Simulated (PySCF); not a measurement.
## Run report: B2 (charge +1), geometry relaxation

B2, charge +1, multiplicity 2, computed with PBE/def2-TZVP, UKS (PySCF 2.14.0).

The atoms were displaced at random from an optimised geometry. The geometry is that of the parent species in another charge or spin state. Figures and captions count atoms from 1; the log counts them from 0 in places.

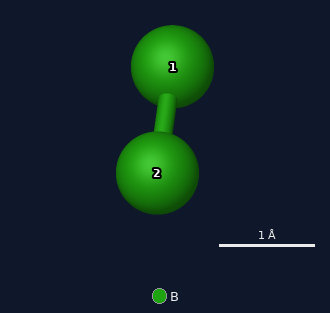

*The structure as given in the input (ball-and-stick view, seen at an oblique angle; atoms are numbered from 1 in the order of the input).*

The input (input.py)
```python
import numpy
from pyscf import gto, dft, symm
from pyscf.hessian import thermo
from pyscf.geomopt.geometric_solver import kernel as optimise

system = gto.M(
    atom='''
B     -0.029141     0.044265    -0.004537
B      0.020698     0.038528     2.647446
''',
    charge=1,
    unit='bohr',
    spin=1,
    verbose=3,
    basis='def2-tzvp',
    max_memory=1860,
)

mf = dft.UKS(system)
mf.xc = 'pbe'
mf.conv_tol = 1e-10
mf.grids.level = 4
mf = mf.newton()
converged, mol_eq = optimise(mf, maxsteps=80)
print('converged:', converged)
print(mol_eq.tostring())

mf.reset(mol_eq)
system = mol_eq
mf.kernel()
e_final = mf.e_tot
print(f'total energy: {e_final:.8f} hartree')
hess = mf.Hessian().kernel()
modes = thermo.harmonic_analysis(system, hess)
print('frequencies (1/cm)', numpy.round(modes['freq_wavenumber'], 1))
symm.geom.TOLERANCE = 1e-3  # for the symmetry number
th = thermo.thermo(mf, modes['freq_au'], 298.15, 101325)
thermo.dump_thermo(system, th)
```

Machine: 1 thread of Arm Neoverse V1, 24 GiB of memory available, shared host.

Launched with:
```bash
OMP_NUM_THREADS=1 python input.py
```

The program's output
```
#|     Arguments passed to driver run_optimizer():      |#
customengine              <pyscf.geomopt.geometric_solver.PySCFEngine object>
maxiter                   80
----------------------------------------------------------
Custom engine selected.
Bonds will be generated from interatomic distances less than 1.20 times sum of covalent radii
6 internal coordinates being used (instead of 6 Cartesians)
Internal coordinate system (atoms numbered from 1):
Distance 1-2
Translation-X 1-2
Translation-Y 1-2
Translation-Z 1-2
Rotation-A 1-2
Rotation-B 1-2
Rotation-C 1-2
<class 'geometric.internal.Distance'> : 1
<class 'geometric.internal.TranslationX'> : 1
<class 'geometric.internal.TranslationY'> : 1
<class 'geometric.internal.TranslationZ'> : 1
<class 'geometric.internal.RotationA'> : 1
<class 'geometric.internal.RotationB'> : 1
<class 'geometric.internal.RotationC'> : 1
> ===== Optimization Info: ====
> Job type: Energy minimization
> Maximum number of optimization cycles: 80
> Initial / maximum trust radius (Angstrom): 0.100 / 0.300
> Convergence Criteria:
> Will converge when all 5 criteria are reached:
>  |Delta-E| < 1.00e-06
>  RMS-Grad  < 3.00e-04
>  Max-Grad  < 4.50e-04
>  RMS-Disp  < 1.20e-03
>  Max-Disp  < 1.80e-03
> === End Optimization Info ===

Geometry optimization cycle 1
Cartesian coordinates (Angstrom)
 Atom        New coordinates             dX        dY        dZ
   B  -0.015421   0.023424  -0.002401    0.000000  0.000000  0.000000
   B   0.010953   0.020388   1.400968    0.000000  0.000000  0.000000

WARN: HOMO -0.233473854480027 >= LUMO -0.233473854480027

WARN: HOMO -0.5289279642142634 > LUMO -0.5389822584669792 was found in the canonicalized orbitals.

converged SCF energy = -48.9264188390519  <S^2> = 0.75299497  2S+1 = 2.0029927
--------------- SecondOrderUKS_Scanner gradients ---------------
         x                y                z
0 B     0.0044532735    -0.0005125402     0.2369493216
1 B    -0.0044532735     0.0005125402    -0.2369493216
----------------------------------------------
cycle 1: E = -48.9264188391  dE = -48.9264  norm(grad) = 0.335157
Step    0 : Gradient = 2.370e-01/2.370e-01 (rms/max) Energy = -48.9264188391
Hessian Eigenvalues: 5.00000e-02 5.00000e-02 5.00000e-02 ... 5.00000e-02 5.00000e-02 4.50258e-01

Geometry optimization cycle 2
Cartesian coordinates (Angstrom)
 Atom        New coordinates             dX        dY        dZ
   B  -0.017301   0.023640  -0.102383   -0.001880  0.000216 -0.099982
   B   0.012833   0.020172   1.500950    0.001880 -0.000216  0.099982
converged SCF energy = -48.979861020464  <S^2> = 0.75329705  2S+1 = 2.0032943
--------------- SecondOrderUKS_Scanner gradients ---------------
         x                y                z
0 B     0.0013043918    -0.0001500804     0.0694013807
1 B    -0.0013043918     0.0001500804    -0.0694013807
----------------------------------------------
cycle 2: E = -48.9798610205  dE = -0.0534422  norm(grad) = 0.0981659
Step    1 : Displace = 1.000e-01/1.000e-01 (rms/max) Trust = 1.000e-01 (=) Grad = 6.941e-02/6.941e-02 (rms/max) E (change) = -48.9798610205 (-5.344e-02) Quality = 0.931
Hessian Eigenvalues: 5.00000e-02 5.00000e-02 5.00000e-02 ... 5.00000e-02 5.00000e-02 4.43392e-01

Geometry optimization cycle 3
Cartesian coordinates (Angstrom)
 Atom        New coordinates             dX        dY        dZ
   B  -0.018078   0.023729  -0.143797   -0.000776  0.000089 -0.041414
   B   0.013610   0.020083   1.542365    0.000776 -0.000089  0.041414
converged SCF energy = -48.9877110004466  <S^2> = 0.75341193  2S+1 = 2.003409
--------------- SecondOrderUKS_Scanner gradients ---------------
         x                y                z
0 B     0.0006234372    -0.0000717353     0.0331849083
1 B    -0.0006234372     0.0000717353    -0.0331849083
----------------------------------------------
cycle 3: E = -48.9877110004  dE = -0.00784998  norm(grad) = 0.0469389
Step    2 : Displace = 4.142e-02/4.142e-02 (rms/max) Trust = 1.414e-01 (+) Grad = 3.319e-02/3.319e-02 (rms/max) E (change) = -48.9877110004 (-7.850e-03) Quality = 1.445
Hessian Eigenvalues: 5.00000e-02 5.00000e-02 5.00000e-02 ... 5.00000e-02 5.00000e-02 2.31380e-01

Geometry optimization cycle 4
Cartesian coordinates (Angstrom)
 Atom        New coordinates             dX        dY        dZ
   B  -0.018777   0.023810  -0.181745   -0.000699  0.000082 -0.037948
   B   0.014309   0.020002   1.580313    0.000699 -0.000082  0.037948
converged SCF energy = -48.9907458196648  <S^2> = 0.75350425  2S+1 = 2.0035012
--------------- SecondOrderUKS_Scanner gradients ---------------
         x                y                z
0 B     0.0001978783    -0.0000228168     0.0105494736
1 B    -0.0001978783     0.0000228168    -0.0105494736
----------------------------------------------
cycle 4: E = -48.9907458197  dE = -0.00303482  norm(grad) = 0.0149219
Step    3 : Displace = 3.795e-02/3.795e-02 (rms/max) Trust = 2.000e-01 (+) Grad = 1.055e-02/1.055e-02 (rms/max) E (change) = -48.9907458197 (-3.035e-03) Quality = 1.275
Hessian Eigenvalues: 5.00000e-02 5.00000e-02 5.00000e-02 ... 5.00000e-02 5.00000e-02 1.57824e-01

Geometry optimization cycle 5
Cartesian coordinates (Angstrom)
 Atom        New coordinates             dX        dY        dZ
   B  -0.019094   0.023849  -0.199432   -0.000318  0.000039 -0.017686
   B   0.014627   0.019963   1.597999    0.000318 -0.000039  0.017686
converged SCF energy = -48.9911793324819  <S^2> = 0.75354148  2S+1 = 2.0035384
--------------- SecondOrderUKS_Scanner gradients ---------------
         x                y                z
0 B     0.0000498642    -0.0000057909     0.0026661440
1 B    -0.0000498642     0.0000057909    -0.0026661440
----------------------------------------------
cycle 5: E = -48.9911793325  dE = -0.000433513  norm(grad) = 0.00377117
Step    4 : Displace = 1.769e-02/1.769e-02 (rms/max) Trust = 2.828e-01 (+) Grad = 2.667e-03/2.667e-03 (rms/max) E (change) = -48.9911793325 (-4.335e-04) Quality = 1.229
Hessian Eigenvalues: 5.00000e-02 5.00000e-02 5.00000e-02 ... 5.00000e-02 5.00000e-02 1.17938e-01

Geometry optimization cycle 6
Cartesian coordinates (Angstrom)
 Atom        New coordinates             dX        dY        dZ
   B  -0.019197   0.023864  -0.205413   -0.000102  0.000014 -0.005982
   B   0.014729   0.019948   1.603980    0.000102 -0.000014  0.005982
converged SCF energy = -48.9912128579562  <S^2> = 0.75355318  2S+1 = 2.00355
--------------- SecondOrderUKS_Scanner gradients ---------------
         x                y                z
0 B     0.0000060016    -0.0000007339     0.0003254587
1 B    -0.0000060016     0.0000007339    -0.0003254587
----------------------------------------------
cycle 6: E = -48.991212858  dE = -3.35255e-05  norm(grad) = 0.000460348
Step    5 : Displace = 5.982e-03/5.982e-03 (rms/max) Trust = 3.000e-01 (+) Grad = 3.255e-04/3.255e-04 (rms/max) E (change) = -48.9912128580 (-3.353e-05) Quality = 1.112
Hessian Eigenvalues: 5.00000e-02 5.00000e-02 5.00000e-02 ... 5.00000e-02 5.00000e-02 1.03541e-01

Geometry optimization cycle 7
Cartesian coordinates (Angstrom)
 Atom        New coordinates             dX        dY        dZ
   B  -0.019207   0.023867  -0.206245   -0.000011  0.000003 -0.000832
   B   0.014739   0.019945   1.604812    0.000011 -0.000003  0.000832
converged SCF energy = -48.9912133868961  <S^2> = 0.75355474  2S+1 = 2.0035516
--------------- SecondOrderUKS_Scanner gradients ---------------
         x                y                z
0 B     0.0000001304    -0.0000000546     0.0000120835
1 B    -0.0000001304     0.0000000546    -0.0000120835
----------------------------------------------
cycle 7: E = -48.9912133869  dE = -5.2894e-07  norm(grad) = 1.70899e-05
```

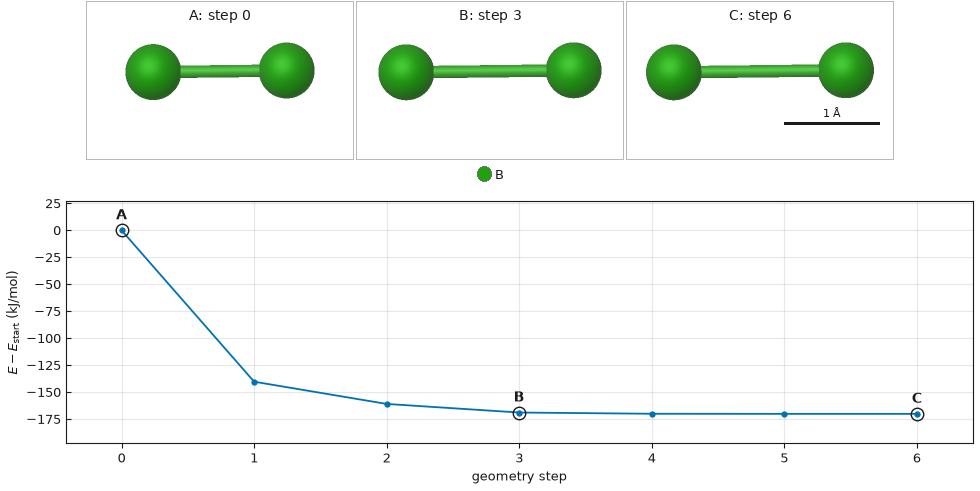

*Frames of the relaxation (ball-and-stick view, seen at a tilt) above the curves, on which the letters mark them (steps are counted from 0).*

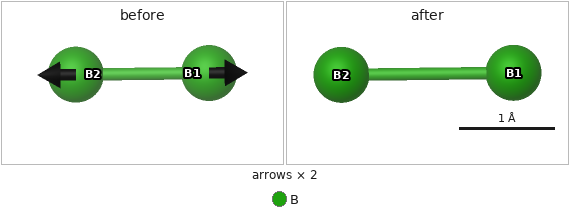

*Before (left) and after (right) the relaxation, at one scale (ball-and-stick view, seen at a tilt). The black arrows give the displacements, magnified 2 times.*

The energy falls by 170.1 kJ/mol in 6 geometry steps. The largest force component goes from 12 to 0.00062 eV/Å. The largest moves after the best rigid fit, 0.20 Å, are those of B1 and B2. Distances before and after: B1–B2 1.404 → 1.811 Å. (Atoms are counted from 1 in the order of the input.)

```
Step    6 : Displace = 8.318e-04/8.318e-04 (rms/max) Trust = 3.000e-01 (=) Grad = 1.208e-05/1.208e-05 (rms/max) E (change) = -48.9912133869 (-5.289e-07) Quality = 1.034
Hessian Eigenvalues: 5.00000e-02 5.00000e-02 5.00000e-02 ... 5.00000e-02 5.00000e-02 1.03541e-01
Converged! =D

converged: True
B          -0.01920723        0.02386682       -0.20624488
B           0.01473938        0.01994535        1.60481209

WARN: HOMO -0.171748498035785 >= LUMO -0.171748498035784

converged SCF energy = -48.9912134016685  <S^2> = 0.75355476  2S+1 = 2.0035516
total energy: -48.99121340 hartree
frequencies (1/cm) [696.5]
temperature 298.1500 [K]
pressure 101325.00 [Pa]
Rotational constants [GHz] inf 28.49723 28.49723
Symmetry number 2
Zero-point energy (ZPE) 0.00159 [Eh]   4165.796 [J/mol]
                           tot       elec      trans        rot        vib
Entropy [J/mol/K]       201.461      5.763    147.079     47.321      1.298
Cv [J/mol/K]             24.284      0.000     12.472      8.314      3.498
Cp [J/mol/K]             32.598      0.000     20.786      8.314      3.498
Internal energy [J/mol]                      3718.434   2478.956   4465.322
Internal energy [Eh]   -48.98715  -48.99121
Enthalpy [J/mol]                             6197.391   2478.956   4465.322
Enthalpy [Eh]          -48.98621
Gibbs free energy [J/mol]                  -37654.226 -11629.662   4078.240
Gibbs free energy [Eh] -49.00909
```

Trajectory as extended XYZ (Å, eV, eV/Å), 7 frames, from step=0 to step=6
```
2
Properties=species:S:1:pos:R:3:forces:R:3 step=0 energy=-1331.35568
B    -0.0154    0.0234   -0.0024   -0.2290   0.0264 -12.1844
B     0.0110    0.0204    1.4010    0.2290  -0.0264  12.1844
2
Properties=species:S:1:pos:R:3:forces:R:3 step=1 energy=-1332.80992
B    -0.0173    0.0236   -0.1024   -0.0671   0.0077  -3.5688
B     0.0128    0.0202    1.5010    0.0671  -0.0077   3.5688
2
Properties=species:S:1:pos:R:3:forces:R:3 step=2 energy=-1333.02353
B    -0.0181    0.0237   -0.1438   -0.0321   0.0037  -1.7064
B     0.0136    0.0201    1.5424    0.0321  -0.0037   1.7064
2
Properties=species:S:1:pos:R:3:forces:R:3 step=3 energy=-1333.10611
B    -0.0188    0.0238   -0.1817   -0.0102   0.0012  -0.5425
B     0.0143    0.0200    1.5803    0.0102  -0.0012   0.5425
2
Properties=species:S:1:pos:R:3:forces:R:3 step=4 energy=-1333.11790
B    -0.0191    0.0238   -0.1994   -0.0026   0.0003  -0.1371
B     0.0146    0.0200    1.5980    0.0026  -0.0003   0.1371
2
Properties=species:S:1:pos:R:3:forces:R:3 step=5 energy=-1333.11882
B    -0.0192    0.0239   -0.2054   -0.0003   0.0000  -0.0167
B     0.0147    0.0199    1.6040    0.0003   0.0000   0.0167
2
Properties=species:S:1:pos:R:3:forces:R:3 step=6 energy=-1333.11883
B    -0.0192    0.0239   -0.2062    0.0000   0.0000  -0.0006
B     0.0147    0.0199    1.6048    0.0000   0.0000   0.0006
```

Summary

- outcome: converged
- total energy: −48.991213 hartree
- basis functions: 62
- ⟨S²⟩: 0.754
- zero-point energy: 0.001587 hartree
- wavenumbers, lowest and highest: 696 cm⁻¹
- wall time: 72 s
- peak memory: 0.91 GiB

Remarks

The record of the run, not the program, notes: dipole of an ion depends on the origin.
